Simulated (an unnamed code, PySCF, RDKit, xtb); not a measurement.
**Isomers of C3H8F2OSi, a sample narrowed down**

Which of a sample of isomers of C3H8F2OSi is the most stable in the gas at 298.15 K, and what are its properties? The sample is small against all isomers, and the most stable one of this formula need not be in it.

Plan: many cheap relaxations first (GFN2-xTB), then density-functional screening, relaxation at B3LYP-D3(BJ)/def2-SVP, vibrations (at GFN2-xTB) and a final energy. The numbers are computed, not measured.

### 1 Drawing up candidates

Isomers were taken from a list of plausible structures; this is a sample, not all of them. That gives 6 candidates.

```tsv
label	SMILES	spin
c680	FC(F)CCO[SiH3]	singlet
c784	CCO[SiH2]C(F)F	singlet
c855	FCO[C@H](F)C[SiH3]	singlet
c907	CO[C@H](CF)[SiH2]F	singlet
c959	COC[C@H](F)[SiH2]F	singlet
c998	C[SiH2]OCC(F)F	singlet
```

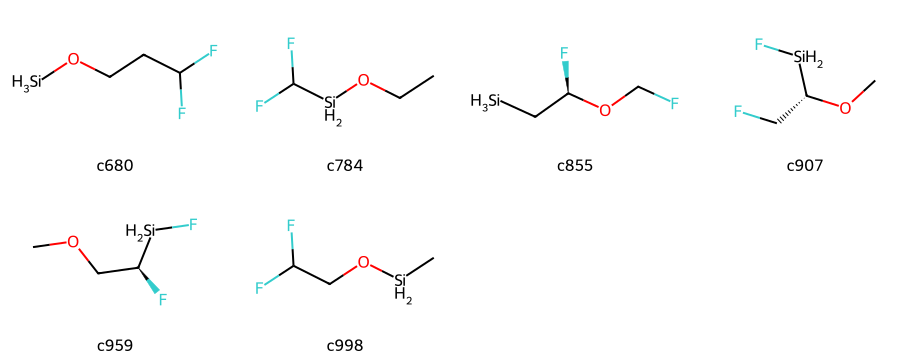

Structural formulas of the candidates.

Candidates are built by distance geometry, with a force field where one applies, in up to four conformers (letters a to d).

### 2 Cheap relaxation of all starts

All 24 starts are relaxed the same way. One of them, c998a (taken from a list of plausible isomers, embedded by distance geometry and MMFF94), in full:

Input file start.xyz:

```xyz
15
c998a
C      1.148307     1.524912     2.691720
C     -1.505079     0.015777    -0.302021
C     -2.202106     0.803753    -1.420682
F     -3.225020     0.087241    -1.923604
F     -1.387917     1.022598    -2.389045
O     -0.766935     0.905899     0.541269
Si     0.167774     0.272511     1.801441
H      1.787310     2.067052     2.044150
H      1.668843     1.039599     3.516460
H      0.477164     2.268576     3.145386
H     -0.813285    -0.471995     2.705358
H      1.090395    -0.726166     1.115887
H     -0.890442    -0.714590    -0.740542
H     -2.259875    -0.472230     0.328177
H     -2.614087     1.773955    -1.046805
```

The run is started by

```console
$ xtb start.xyz --gfn 2 --opt
```

Standard output, shortened:

```text
* xtb version 6.7.1
[...]
          :  # basis functions                  42          :
[...]
          :  # electrons                        44          :
[...]
          :  Hamiltonian                  GFN2-xTB          :
[...]
          :  net charge                          0          :
          :  unpaired electrons                  0          :
[...]
   *** convergence criteria satisfied after 12 iterations ***
[...]
   *** GEOMETRY OPTIMIZATION CONVERGED AFTER 11 ITERATIONS ***
[...]
   *** convergence criteria satisfied after 3 iterations ***
[...]
         ::                     SUMMARY                     ::
         :::::::::::::::::::::::::::::::::::::::::::::::::::::
         :: total energy             -25.810275041325 Eh    ::
         :: gradient norm              0.000790493600 Eh/a0 ::
         :: HOMO-LUMO gap              6.472368912465 eV    ::
         ::.................................................::
         :: SCC energy               -25.995488488529 Eh    ::
         :: -> isotropic ES            0.060198651720 Eh    ::
         :: -> anisotropic ES          0.003571375976 Eh    ::
         :: -> anisotropic XC         -0.012097864161 Eh    ::
         :: -> dispersion             -0.008261588310 Eh    ::
         :: repulsion energy           0.185213447204 Eh    ::
         :: add. restraining           0.000000000000 Eh    ::
         :: total charge               0.000000000000 e     ::
         :::::::::::::::::::::::::::::::::::::::::::::::::::::
[...]
        22        2.0000           -0.4158607             -11.3161 (HOMO)
        23                         -0.1780055              -4.8438 (LUMO)
[...]
          | TOTAL ENERGY              -25.810275041325 Eh   |
          | GRADIENT NORM               0.000790493600 Eh/α |
          | HOMO-LUMO GAP               6.472368912465 eV   |
           -------------------------------------------------
[...]
```

### 3 Distinct minima at GFN2-xTB

24 of the 24 relaxations converged; 1 ended on a minimum already found. 23 distinct structures remain, the lowest 22 here:

```tsv
label	start	SMILES after	spin	energy (kcal/mol)
c680b	drawn	FC(F)CCO[SiH3]	singlet	0.0
c680a	drawn	FC(F)CCO[SiH3]	singlet	1.0
c680c	drawn	FC(F)CCO[SiH3]	singlet	1.5
c680d	drawn	FC(F)CCO[SiH3]	singlet	2.2
c907a	drawn	CO[C@H](CF)[SiH2]F	singlet	4.7
c959b	drawn	COC[C@H](F)[SiH2]F	singlet	4.8
c959d	drawn	COC[C@H](F)[SiH2]F	singlet	4.9
c907c	drawn	CO[C@H](CF)[SiH2]F	singlet	5.0
c907b	drawn	CO[C@H](CF)[SiH2]F	singlet	5.5
c907d	drawn	CO[C@H](CF)[SiH2]F	singlet	5.9
c959a	drawn	COC[C@H](F)[SiH2]F	singlet	6.6
c959c	drawn	COC[C@H](F)[SiH2]F	singlet	7.0
c784c	drawn	CCO[SiH2]C(F)F	singlet	8.7
c998a	drawn	C[SiH2]OCC(F)F	singlet	8.9
c998b	drawn	C[SiH2]OCC(F)F	singlet	9.5
c998c	drawn	C[SiH2]OCC(F)F	singlet	9.6
c784a	drawn	CCO[SiH2]C(F)F	singlet	10.1
c784b	drawn	CCO[SiH2]C(F)F	singlet	10.1
c784d	drawn	CCO[SiH2]C(F)F	singlet	10.3
c998d	drawn	C[SiH2]OCC(F)F	singlet	11.8
c855b	drawn	FCO[C@H](F)C[SiH3]	singlet	32.6
c855c	drawn	FCO[C@H](F)C[SiH3]	singlet	33.1
```

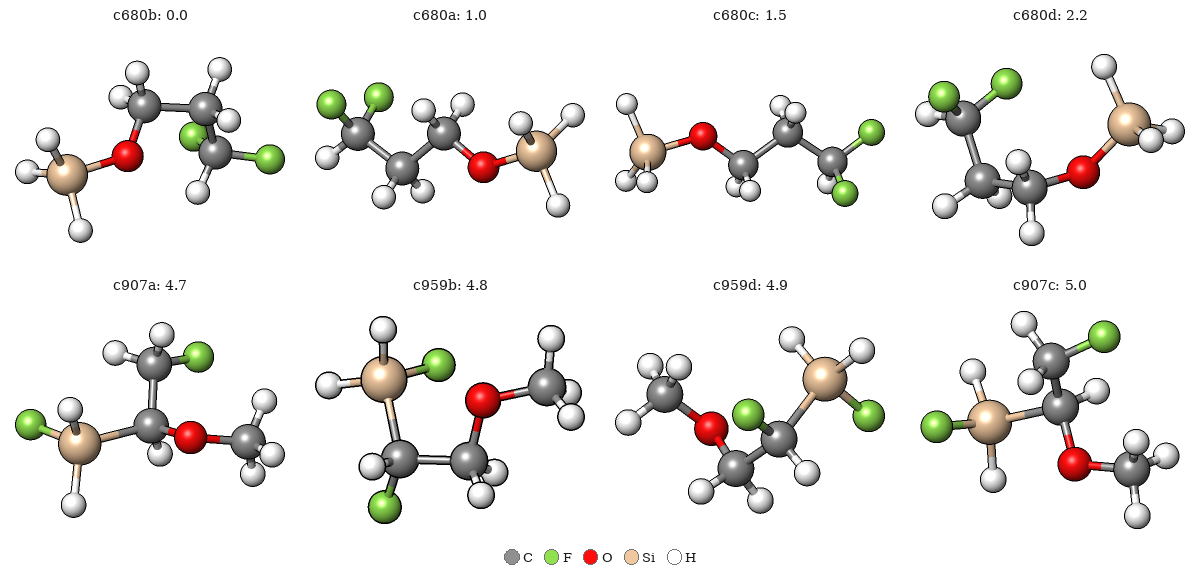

The 8 lowest minima that did not fall apart, with their GFN2-xTB energies in kcal/mol.

### 4 Screening with a density functional

A choice of the minima (the low ones first, few conformers of a pattern, up to a cap) and the lowest that fell apart get a single point at r2SCAN-D4/def2-SVP on the tight-binding geometry, and one at HF/STO-3G for comparison. The lowest singlets are also tried as triplets at the same geometry (label ending in t). Within 30 kcal/mol but not screened, among others: c680c, c680d, c907b, c907d, c959a, c959c, c998c, c784b, c784d, c998d. The first, c680b:

Input file input.yaml:

```yaml
crystal:
  periodic: [false, false, false]
  atoms:
    - {symbol: C, position_ang: [-1.907990, 2.038006, 0.433694]}
    - {symbol: C, position_ang: [-1.267548, 0.769270, 0.970340]}
    - {symbol: C, position_ang: [-0.481295, 0.067163, -0.135214]}
    - {symbol: F, position_ang: [-2.897188, 1.742895, -0.447551]}
    - {symbol: F, position_ang: [-2.496761, 2.741969, 1.430624]}
    - {symbol: O, position_ang: [0.557593, 0.894648, -0.557750]}
    - {symbol: Si, position_ang: [1.665645, 0.641977, -1.718225]}
    - {symbol: H, position_ang: [-1.190266, 2.698229, -0.072887]}
    - {symbol: H, position_ang: [-2.047415, 0.110578, 1.354121]}
    - {symbol: H, position_ang: [-0.596077, 1.048991, 1.782755]}
    - {symbol: H, position_ang: [-0.078083, -0.878582, 0.245412]}
    - {symbol: H, position_ang: [-1.147350, -0.159081, -0.976840]}
    - {symbol: H, position_ang: [1.024616, 0.432707, -3.018792]}
    - {symbol: H, position_ang: [2.477132, -0.539688, -1.412596]}
    - {symbol: H, position_ang: [2.384474, 1.898743, -1.605417]}
basis:
  gaussian: {orbitals: def2-SVP}
scf: {lower_state_search: off}
hamiltonian: {xc: r2scan, dispersion: d4}
```

The run is started by

```console
$ dft run input.yaml --threads 4 --pin off --max-ram 7830MiB --events-out events.jsonl --progress --plain --runs-dir runs
```

Standard output, shortened:

```text
Warning: RAYON_NUM_THREADS=4 ignored (pool sized by the plan → 4); use --threads N
Functional definition: r2SCAN
  name "r2SCAN"
[...]
1573 factors; their error is unknown
[...]
mean field -18583.71260899 eV, -682.9388418874 hartree, gradient 6.4e-6 eV, S^2 0.000000; 0 other end points of the search recorded, 0 dependent functions left out
reference -18583.71261974 eV, -682.9388422827 hartree; 33, 33 occupied and 109, 109 virtual orbitals, 1573 factors
Total energy: -18583.79317714 eV, -682.9418027125 hartree
Checks for a lower state left out: stability, starts, cluster_reference, orbital_swaps, neighbouring_geometries, increment
```

Wall time 2.6 s (4 threads of Arm Neoverse V1, shared host); peak memory 0.18 GiB.

Relative energies in kcal/mol, each column from its lowest structure that stays in one piece:

```tsv
label	SMILES	spin	GFN2-xTB	HF/STO-3G	r2SCAN-D4/def2-SVP
c998a	C[SiH2]OCC(F)F	singlet	8.9	0.0	0.0
c998b	C[SiH2]OCC(F)F	singlet	9.5	1.6	1.1
c907a	CO[C@H](CF)[SiH2]F	singlet	4.7	10.8	5.9
c959d	COC[C@H](F)[SiH2]F	singlet	4.9	12.1	7.2
c959b	COC[C@H](F)[SiH2]F	singlet	4.8	11.1	7.7
c907c	CO[C@H](CF)[SiH2]F	singlet	5.0	12.2	7.8
c680b	FC(F)CCO[SiH3]	singlet	0.0	10.7	8.0
c680a	FC(F)CCO[SiH3]	singlet	1.0	11.4	9.0
c784a	CCO[SiH2]C(F)F	singlet	10.1	10.4	13.6
c784c	CCO[SiH2]C(F)F	singlet	8.7	9.1	13.9
c907at	CO[C@H](CF)[SiH2]F	triplet	–	–	151.8
c998at	C[SiH2]OCC(F)F	triplet	–	–	160.6
```

Measured from c998a, GFN2-xTB misplaces c680a by 17 kcal/mol against r2SCAN-D4/def2-SVP, so minima dropped on its energies alone could hide the lowest isomer.

(Continued in part 2 of 3.)
